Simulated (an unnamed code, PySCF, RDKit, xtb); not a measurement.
# H4PNO: from the formula to a structure, part 2 of 2

Only the formula H4PNO is given. Aim: find the structure of lowest free energy at 298.15 K, then its properties.

xtb, the unnamed code and PySCF; isolated molecules. The steps go on from the part before.

## 11. The ranking

Energies in kcal/mol from c816a; G adds the thermal terms to the CCSD(T)/def2-TZVPP energy. The columns left of the relaxed level are at the tight-binding geometries.

```tsv
label	SMILES	spin	GFN2-xTB	HF/STO-3G	r2SCAN-D4/def2-SVP	r2SCAN-D4/def2-TZVP	HF/def2-TZVPP	MP2/def2-TZVPP	CCSD(T)/def2-TZVPP	G	share at equilibrium	T1
c816a	[NH2][PH2][O] ‡	singlet	0.0	0.0	0.0	0.0	0.0	0.0	0.0	0.0	100.0 %	0.015
c902a	N[P@H]O	singlet	7.9	-81.1	-0.5	7.8	5.8	7.7	4.8	4.7	< 0.1 %	0.013
c871	N[P@H]O	singlet	11.9	-79.6	0.8	9.0	6.3	8.6	5.7	5.4	< 0.1 %	0.012
```

‡ marks the bonded skeleton alone, with all bonds drawn single: no Lewis structure was assigned that passes a check against the bond lengths.

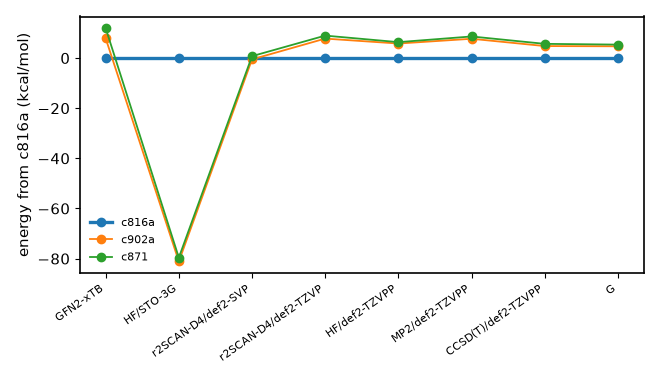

The finalists at each level, measured from c816a.

Lowest found: c816a, `[NH2][PH2][O]` ‡, a singlet of point group Cs. Bond lengths: N1–P3 1.674 Å, O2–P3 1.475 Å, N1–H4 1.013 Å, N1–H5 1.013 Å, P3–H6 1.412 Å, P3–H7 1.412 Å. Angles: N1–P3–O2 121.5°, N1–P3–H6 99.4°, N1–P3–H7 99.4°, O2–P3–H6 115.1°, O2–P3–H7 115.1°, P3–N1–H4 114.3°, P3–N1–H5 114.3°, H6–P3–H7 103.6°, H4–N1–H5 109.5°.

```xyz
7

N     0.6836   -0.3482   -0.4816
O    -0.7065    0.0302    1.8599
P     0.4032   -0.6284    1.1449
H    -0.0663   -0.6513   -1.0921
H     0.9331    0.6088   -0.7027
H     1.6914   -0.3494    1.6516
H     0.3519   -2.0395    1.1296
```

‡ marks the bonded skeleton alone, with all bonds drawn single: no Lewis structure was assigned that passes a check against the bond lengths.

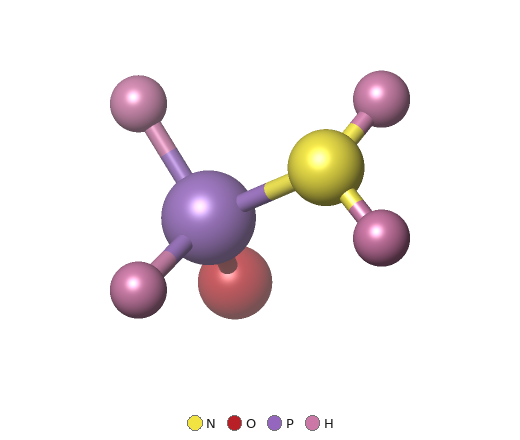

The lowest structure found, seen from a chosen angle (nitrogen yellow, oxygen red, phosphorus purple, hydrogen pink).

## 12. Density, orbitals and dipole (PBE0/def2-TZVPD)

Input file input.yaml:

```yaml
crystal:
  periodic: [false, false, false]
  atoms:
    - {symbol: N, position_ang: [0.683648, -0.348175, -0.481649]}
    - {symbol: O, position_ang: [-0.706493, 0.030211, 1.859949]}
    - {symbol: P, position_ang: [0.403183, -0.628413, 1.144866]}
    - {symbol: H, position_ang: [-0.066258, -0.651277, -1.092116]}
    - {symbol: H, position_ang: [0.933124, 0.608796, -0.702705]}
    - {symbol: H, position_ang: [1.691384, -0.349432, 1.651596]}
    - {symbol: H, position_ang: [0.351852, -2.039521, 1.129604]}
basis:
  gaussian:
    orbitals: def2-TZVPD
hamiltonian:
  xc: pbe0
output: {forces: true, orbitals: {seedname: orbitals}}
```

Run with:

```bash
$ dft run input.yaml --threads 2 --pin off --max-ram 4350MiB --events-out events.jsonl --progress --plain --runs-dir runs
```

The log of the run, shortened:

```text
Warning: RAYON_NUM_THREADS=2 ignored (pool sized by the plan → 2); use --threads N
Functional definition: PBE0
  name "PBE0"
[...]
859 factors; their error is unknown
[...]
mean field -12886.40298928 eV, -473.5665751385 hartree, gradient 5.9e-5 eV, S^2 0.000000; 0 other end points of the search recorded, 0 dependent functions left out
[...]
reference -12886.40302392 eV, -473.5665764113 hartree; 17, 17 occupied and 139, 139 virtual orbitals, 859 factors
Total energy: -12886.40302392 eV, -473.5665764113 hartree
Atom 0 at     0.683648    -0.348175    -0.481649 Å, force    -0.100720     0.051663     0.089954 eV/Å
Atom 1 at    -0.706493     0.030211     1.859949 Å, force     0.173036    -0.101297    -0.116592 eV/Å
Atom 2 at     0.403183    -0.628413     1.144866 Å, force    -0.053806     0.056979    -0.044837 eV/Å
Atom 3 at    -0.066258    -0.651277    -1.092116 Å, force     0.042696     0.002140     0.024348 eV/Å
Atom 4 at     0.933124     0.608796    -0.702705 Å, force     0.002538    -0.048336     0.008925 eV/Å
Atom 5 at     1.691384    -0.349432     1.651596 Å, force    -0.039600     0.009441     0.016208 eV/Å
Atom 6 at     0.351852    -2.039521     1.129604 Å, force    -0.024145     0.029411     0.021994 eV/Å
Dipole moment:     0.415261    -0.157303    -0.555975 e Å
```

It took 5.7 s on 2 threads of AMD EPYC (Zen 3), shared host.

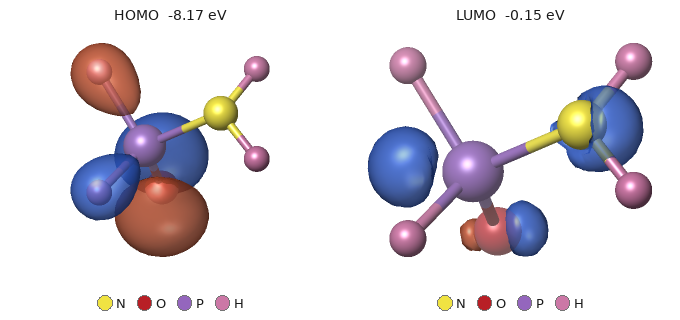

Frontier orbitals of this run, surfaces at ±0.2 Å^-3/2.

## 13. Frequencies after a tight-binding relaxation (GFN2-xTB)

Input file start.xyz:

```xyz
7
c816a
N      0.683648    -0.348175    -0.481649
O     -0.706493     0.030211     1.859949
P      0.403183    -0.628413     1.144866
H     -0.066258    -0.651277    -1.092116
H      0.933124     0.608796    -0.702705
H      1.691384    -0.349432     1.651596
H      0.351852    -2.039521     1.129604
```

Run with:

```bash
$ xtb start.xyz --gfn 2 --ohess tight
```

The log of the run, shortened:

```text
* xtb version 6.7.1
[...]
          :  # basis functions                  22          :
[...]
          :  # electrons                        20          :
[...]
          :  Hamiltonian                  GFN2-xTB          :
[...]
          :  net charge                          0          :
          :  unpaired electrons                  0          :
[...]
   *** convergence criteria satisfied after 12 iterations ***
[...]
   *** GEOMETRY OPTIMIZATION CONVERGED AFTER 8 ITERATIONS ***
[...]
   *** convergence criteria satisfied after 3 iterations ***
[...]
         ::                     SUMMARY                     ::
         :::::::::::::::::::::::::::::::::::::::::::::::::::::
         :: total energy             -11.589035952792 Eh    ::
         :: gradient norm              0.000067988928 Eh/a0 ::
         :: HOMO-LUMO gap              7.249101709526 eV    ::
         ::.................................................::
         :: SCC energy               -11.688449777472 Eh    ::
         :: -> isotropic ES            0.038205786701 Eh    ::
         :: -> anisotropic ES          0.005894445100 Eh    ::
         :: -> anisotropic XC          0.004679807390 Eh    ::
         :: -> dispersion             -0.002846675062 Eh    ::
         :: repulsion energy           0.099413824681 Eh    ::
         :: add. restraining           0.000000000000 Eh    ::
         :: total charge               0.000000000000 e     ::
         :::::::::::::::::::::::::::::::::::::::::::::::::::::
[...]
        10        2.0000           -0.4275645             -11.6346 (HOMO)
        11                         -0.1611650              -4.3855 (LUMO)
[...]
     #   Z          covCN         q      C6AA      α(0)
     1   7 N        2.580    -0.305    27.867     7.840
     2   8 O        0.808    -0.336    20.457     6.063
     3  15 P        3.673     0.135   154.386    22.320
     4   1 H        0.885     0.196     1.123     1.658
     5   1 H        0.885     0.196     1.123     1.658
     6   1 H        0.977     0.057     2.230     2.333
     7   1 H        0.977     0.057     2.230     2.333
[...]
          | TOTAL ENERGY              -11.589035952792 Eh   |
          | TOTAL ENTHALPY            -11.536539350431 Eh   |
          | TOTAL FREE ENERGY         -11.568868326904 Eh   |
          | GRADIENT NORM               0.000067976116 Eh/α |
[...]
```

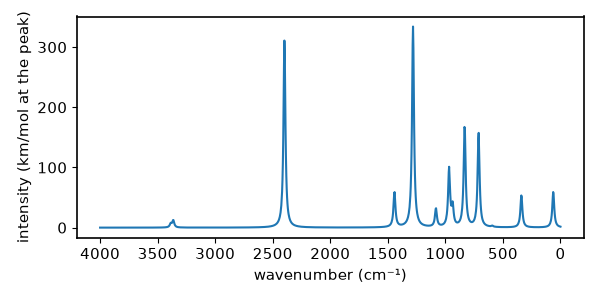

Harmonic infrared spectrum, unscaled, lines broadened by 10 cm⁻¹.

## 14. Electronic excitations (TD-CAM-B3LYP/def2-SVPD)

An in-house driver calls PySCF's response routines at TD-CAM-B3LYP/def2-SVPD; it has no typed input.

The log of the run:

```text
coarse grid: 6256 points
cycle   1  E = -473.2843318152  dE =  5.014e-01  |g| = 8.985e-01  |ddm| = 2.964e+00
cycle   2  E = -472.9115117610  dE =  3.728e-01  |g| = 1.640e+00  |ddm| = 2.135e+00
cycle   3  E = -473.4525365119  dE = -5.410e-01  |g| = 1.202e-01  |ddm| = 1.315e+00
cycle   4  E = -473.4546900556  dE = -2.154e-03  |g| = 7.045e-02  |ddm| = 2.002e-01
cycle   5  E = -473.4557200069  dE = -1.030e-03  |g| = 5.834e-03  |ddm| = 9.859e-02
cycle   6  E = -473.4557291246  dE = -9.118e-06  |g| = 1.221e-03  |ddm| = 1.548e-02
final grid: 55616 points
cycle   7  E = -473.5155131714  dE = -7.375e-06  |g| = 2.904e-03  |ddm| = 1.401e-02
cycle   8  E = -473.5155120750  dE =  1.096e-06  |g| = 3.823e-03  |ddm| = 6.805e-03
cycle   9  E = -473.5155149831  dE = -2.908e-06  |g| = 4.724e-04  |ddm| = 3.792e-03
cycle  10  E = -473.5155150245  dE = -4.135e-08  |g| = 1.393e-04  |ddm| = 4.610e-04
cycle  11  E = -473.5155150287  dE = -4.219e-09  |g| = 4.242e-05  |ddm| = 1.703e-04
cycle  12  E = -473.5155150292  dE = -4.685e-10  |g| = 3.761e-06  |ddm| = 7.430e-05
converged SCF energy = -473.5155150292

Static polarisability (au): isotropic 36.676, principal 33.964 35.773 40.292

Singlet excitations
state   eV       nm        f      main configurations
  1   7.0481    175.9   0.00020   H->L 0.86
  2   7.1659    173.0   0.04795   H-1->L 0.89
  3   8.0002    155.0   0.03694   H->L+2 0.84
  4   8.0081    154.8   0.02553   H-2->L 0.64, H-1->L+1 0.14, H-1->L+2 0.13
  5   8.1303    152.5   0.02300   H->L+1 0.87, H->L+4 0.09
  6   8.2626    150.1   0.03887   H-1->L+2 0.45, H-1->L+1 0.44
  7   8.3347    148.8   0.00590   H-1->L+1 0.37, H-1->L+2 0.25, H-2->L 0.18
  8   8.5053    145.8   0.00030   H-1->L+3 0.79, H-1->L+5 0.12

Triplet excitations (Tamm-Dancoff, eV): 6.6628 6.7910 7.4434
```

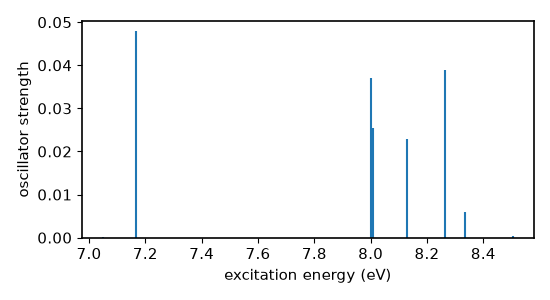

Vertical excitations as sticks.

The roots found:

```tsv
excited state	energy (eV)	strength
1	7.048	0.0002
2	7.166	0.0479
3	8.000	0.0369
4	8.008	0.0255
5	8.130	0.0230
6	8.263	0.0389
7	8.335	0.0059
8	8.505	0.0003
```

## 15. NMR shieldings (GIAO PBE0/pcSseg-1)

An in-house driver calls PySCF's response routines at GIAO PBE0/pcSseg-1; it has no typed input.

The log of the run:

```text
coarse grid: 6256 points
cycle   1  E = -473.2533476706  dE =  5.156e-01  |g| = 9.246e-01  |ddm| = 2.385e+00
cycle   2  E = -472.5036480085  dE =  7.497e-01  |g| = 2.067e+00  |ddm| = 3.091e+00
cycle   3  E = -473.4113452645  dE = -9.077e-01  |g| = 2.083e-01  |ddm| = 2.583e+00
cycle   4  E = -473.4178612175  dE = -6.516e-03  |g| = 1.244e-01  |ddm| = 2.237e-01
cycle   5  E = -473.4209065743  dE = -3.045e-03  |g| = 9.304e-03  |ddm| = 7.403e-02
cycle   6  E = -473.4209284434  dE = -2.187e-05  |g| = 2.066e-03  |ddm| = 1.041e-02
cycle   7  E = -473.4209294189  dE = -9.755e-07  |g| = 4.665e-04  |ddm| = 2.478e-03
final grid: 55616 points
cycle   8  E = -473.4462341700  dE = -4.647e-06  |g| = 8.510e-03  |ddm| = 1.207e-02
cycle   9  E = -473.4462024410  dE =  3.173e-05  |g| = 1.538e-02  |ddm| = 1.650e-02
cycle  10  E = -473.4462474251  dE = -4.498e-05  |g| = 1.377e-03  |ddm| = 1.165e-02
cycle  11  E = -473.4462477759  dE = -3.509e-07  |g| = 1.477e-04  |ddm| = 9.972e-04
cycle  12  E = -473.4462477808  dE = -4.878e-09  |g| = 4.557e-05  |ddm| = 1.662e-04
cycle  13  E = -473.4462477812  dE = -4.134e-10  |g| = 9.525e-06  |ddm| = 4.627e-05
converged SCF energy = -473.4462477812

GIAO shielding tensors (ppm)
atom      isotropic    diamagn.    paramagn.     s11        s22        s33       span
  0 N      200.805     324.860    -124.055    155.821    202.911    243.681     87.860
  1 O      159.840     396.175    -236.335     78.154    116.689    284.677    206.523
  2 P      352.649     964.221    -611.572    209.557    303.656    544.732    335.175
  3 H       29.402      33.149      -3.747     24.409     25.534     38.263     13.853
  4 H       29.401      33.042      -3.641     24.409     25.533     38.262     13.853
  5 H       24.372      26.857      -2.485     19.341     22.840     30.935     11.594
  6 H       24.371      26.932      -2.561     19.340     22.839     30.935     11.595
```

Isotropic shieldings (absolute, not shifts):

```tsv
atoms	shielding (ppm)
N1	200.8
O2	159.8
P3	352.6
H4	29.40
H5	29.40
H6	24.37
H7	24.37
```

## 16. The cation at the same geometry (PBE0/def2-TZVPD)

input.yaml: that of step 12 with these lines changed.

```diff
@@ -11,6 +11,5 @@
 basis:
-  gaussian:
-    orbitals: def2-TZVPD
-hamiltonian:
-  xc: pbe0
-output: {forces: true, orbitals: {seedname: orbitals}}
+  gaussian: {orbitals: def2-TZVPD}
+total_charge: 1
+magnetization: {spin_polarized: true, initial_magnetization: 1}
+hamiltonian: {xc: {name: PBE0}}
```

Run with:

```bash
$ dft run input.yaml --threads 2 --pin off --max-ram 4350MiB --events-out events.jsonl --progress --plain --runs-dir runs
```

The log of the run:

```text
Warning: RAYON_NUM_THREADS=2 ignored (pool sized by the plan → 2); use --threads N
Functional definition: PBE0
  name "PBE0"
  parameter a = 0.25
  parameter kappa = 0.804
  parameter beta = 0.06672455060314922
  exchange = (1 - a)*pbe_x(kappa = kappa, mu = beta*pi^2/3) + a*exact_x
  correlation = pbe_c(beta = beta)
859 factors; their error is unknown
mean field evaluation 1: about -12855.9420 eV, gradient 7.3e1 eV
mean field evaluation 2: about -12776.8233 eV, gradient 1.4e2 eV
mean field evaluation 4: about -12869.5915 eV, gradient 3.9e1 eV
mean field evaluation 8: about -12875.8123 eV, gradient 5.2e-1 eV
mean field evaluation 16: about -12875.8454 eV, gradient 3.4e-3 eV
mean field evaluation 32: about -12875.9189 eV, gradient 4.4e-2 eV
mean field evaluation 64: about -12875.6484 eV, gradient 2.2e0 eV
mean field -12875.91931923 eV, -473.1813073701 hartree, gradient 9.3e-6 eV, S^2 0.767590; 4 other end points of the search recorded, 0 dependent functions left out
reference -12875.91934785 eV, -473.1813084217 hartree; 17, 16 occupied and 139, 140 virtual orbitals, 859 factors
Total energy: -12875.91934785 eV, -473.1813084217 hartree
```

Wall time 71 s (2 threads of AMD EPYC (Zen 3), shared host); peak memory 0.47 GiB.

Difference from the parent: 10.48 eV.

## 17. The anion at the same geometry (PBE0/def2-TZVPD)

input.yaml: that of step 16 with these lines changed.

```diff
@@ -3,3 +3,3 @@
   atoms:
-    - {symbol: N, position_ang: [0.683648, -0.348175, -0.481649]}
+    - {symbol: "N", position_ang: [0.683648, -0.348175, -0.481649]}
     - {symbol: O, position_ang: [-0.706493, 0.030211, 1.859949]}
@@ -12,4 +12,5 @@
   gaussian: {orbitals: def2-TZVPD}
-total_charge: 1
+hamiltonian: {xc: pbe0}
+scf: {lower_state_search: off}
+total_charge: -1
 magnetization: {spin_polarized: true, initial_magnetization: 1}
-hamiltonian: {xc: {name: PBE0}}
```

Run with:

```bash
$ dft run input.yaml --threads 2 --pin off --max-ram 4350MiB --events-out events.jsonl --progress --plain --runs-dir runs
```

The log of the run, shortened:

```text
Warning: RAYON_NUM_THREADS=2 ignored (pool sized by the plan → 2); use --threads N
Functional definition: PBE0
  name "PBE0"
[...]
859 factors; their error is unknown
[...]
mean field -12885.29724926 eV, -473.5259399423 hartree, gradient 5.7e-6 eV, S^2 0.750556; 0 other end points of the search recorded, 0 dependent functions left out
reference -12885.29728121 eV, -473.5259411162 hartree; 18, 17 occupied and 138, 139 virtual orbitals, 859 factors
Total energy: -12885.29728121 eV, -473.5259411162 hartree
Checks for a lower state left out: stability, starts, cluster_reference, orbital_swaps, neighbouring_geometries, increment
```

Wall time 14 s (2 threads of AMD EPYC (Zen 3), shared host).

Parent less the species with the added electron: -1.11 eV. The extra electron isn't bound at this geometry, so the number measures the basis, not the molecule.

## 18. The triplet at the same geometry (PBE0/def2-TZVPD)

input.yaml: that of step 17 with these lines changed.

```diff
@@ -12,5 +12,3 @@
   gaussian: {orbitals: def2-TZVPD}
-hamiltonian: {xc: pbe0}
-scf: {lower_state_search: off}
-total_charge: -1
-magnetization: {spin_polarized: true, initial_magnetization: 1}
+magnetization: {spin_polarized: true, initial_magnetization: 2}
+hamiltonian: {xc: {name: PBE0}}
```

Run with:

```bash
$ dft run input.yaml --threads 2 --pin off --max-ram 4350MiB --events-out events.jsonl --progress --plain --runs-dir runs
```

The log of the run:

```text
Warning: RAYON_NUM_THREADS=2 ignored (pool sized by the plan → 2); use --threads N
Functional definition: PBE0
  name "PBE0"
  parameter a = 0.25
  parameter kappa = 0.804
  parameter beta = 0.06672455060314922
  exchange = (1 - a)*pbe_x(kappa = kappa, mu = beta*pi^2/3) + a*exact_x
  correlation = pbe_c(beta = beta)
859 factors; their error is unknown
mean field evaluation 1: about -12870.6246 eV, gradient 4.9e1 eV
mean field evaluation 2: about -12846.2712 eV, gradient 8.4e1 eV
mean field evaluation 4: about -12873.4755 eV, gradient 3.6e1 eV
mean field evaluation 8: about -12879.9140 eV, gradient 9.2e-1 eV
mean field evaluation 16: about -12879.9544 eV, gradient 4.7e-3 eV
mean field evaluation 32: about -12880.0574 eV, gradient 6.5e-1 eV
mean field evaluation 64: about -12879.9756 eV, gradient 1.4e0 eV
mean field -12880.09671720 eV, -473.3348239139 hartree, gradient 3.0e-6 eV, S^2 2.014745; 6 other end points of the search recorded, 0 dependent functions left out
reference -12880.09675373 eV, -473.3348252564 hartree; 18, 16 occupied and 138, 140 virtual orbitals, 859 factors
Total energy: -12880.09675373 eV, -473.3348252564 hartree
```

Wall time 50 s (2 threads of AMD EPYC (Zen 3), shared host); peak memory 0.48 GiB.

It lies 6.31 eV above the singlet.

## 19. Stability of the closed-shell solution (PBE0/def2-SVP)

Input file geometry.xyz:

```xyz
7
H4NOP
N      0.683648    -0.348175    -0.481649
O     -0.706493     0.030211     1.859949
P      0.403183    -0.628413     1.144866
H     -0.066258    -0.651277    -1.092116
H      0.933124     0.608796    -0.702705
H      1.691384    -0.349432     1.651596
H      0.351852    -2.039521     1.129604
```

Input file calc.py:

```python
from pyscf import gto, dft

molecule = gto.Mole()
molecule.atom = 'geometry.xyz'
molecule.basis = 'def2-svp'
molecule.max_memory = 3100
molecule.verbose = 3
molecule.build()

calc0 = dft.RKS(molecule, xc='pbe0')
calc0 = calc0.density_fit(auxbasis='def2-universal-jkfit')
calc0.max_cycle = 100
calc0.grids.level = 3
calc0.kernel()
if not calc0.converged:
    calc0 = calc0.newton().run(calc0.mo_coeff, calc0.mo_occ)

energy = calc0.e_tot
print(f'total energy: {energy:.8f} hartree')
mo_i, mo_e, stable_i, stable_e = calc0.stability(internal=True, external=True, return_status=True)
print('stable: internal', stable_i, 'external', stable_e)
```

Run with:

```bash
$ OMP_NUM_THREADS=2 python calc.py
```

The log of the run:

```text
converged SCF energy = -473.258858423855
total energy: -473.25885842 hartree
<class 'pyscf.df.df_jk.DFRKS'> wavefunction is stable in the internal stability analysis
<class 'pyscf.df.df_jk.DFRKS'> wavefunction is stable in the real -> complex stability analysis
<class 'pyscf.df.df_jk.DFRKS'> wavefunction is stable in the RHF/RKS -> UHF/UKS stability analysis
stable: internal True external True
```

## 20. Results

What follows sums up all 2 parts.

```
                                                      quantity                                                                    value
                                        lowest structure found                                             [NH2][PH2][O] ‡, singlet, Cs
                                                 next finalist                               N[P@H]O, singlet, 4.7 kcal/mol higher in G
                     share at equilibrium, among the finalists                                                                  100.0 %
                                                        funnel  25 starts, 22 minima at GFN2-xTB, 9 screening runs, 4 relaxed, 3 ranked
harmonic wavenumbers, lowest and highest (r2SCAN-D4/def2-TZVP)                                                        248 and 3606 cm⁻¹
                           rotational constants, same geometry                                               0.965, 0.2557, 0.2228 cm⁻¹
                               dipole moment (PBE0/def2-TZVPD)                                                                   3.42 D
                                 HOMO energy (PBE0/def2-TZVPD)                                                                 -8.17 eV
                                 LUMO energy (PBE0/def2-TZVPD)                                                                 -0.15 eV
                               HOMO–LUMO gap (PBE0/def2-TZVPD)                                                                  8.02 eV
                    lowest excitation (TD-CAM-B3LYP/def2-SVPD)                                                      7.05 eV (f = 0.000)
                  strongest of the states computed, same level                                                      7.17 eV (f = 0.048)
           lowest triplet excitation, same level, Tamm-Dancoff                                                                  6.66 eV
                                    vertical ionisation energy                                                                 10.48 eV
                                    vertical electron affinity                       -1.11 eV (unbound: the value depends on the basis)
                                 vertical triplet less singlet                                                                 +6.31 eV
```

In words: `[NH2][PH2][O]` ‡ comes out lowest. Among the finalists first place is clear (4.7 kcal/mol); structures outside the list aren't covered. GFN2-xTB, r2SCAN-D4/def2-TZVP, HF/def2-TZVPP and MP2/def2-TZVPP already put its bonding pattern lowest among the structures in one piece; HF/STO-3G and r2SCAN-D4/def2-SVP favour the singlet N[P@H]O. One minimum inside the window was never screened. The search is not exhaustive (a finite list of starts, one conformer a finalist), so a lower isomer can't be ruled out. Patterns outside the rules of the enumeration were met only by chance. The lowest isomer need not be the one that is made and kept in a bottle, which depends on barriers.

‡ marks the bonded skeleton alone, with all bonds drawn single: no Lewis structure was assigned that passes a check against the bond lengths.
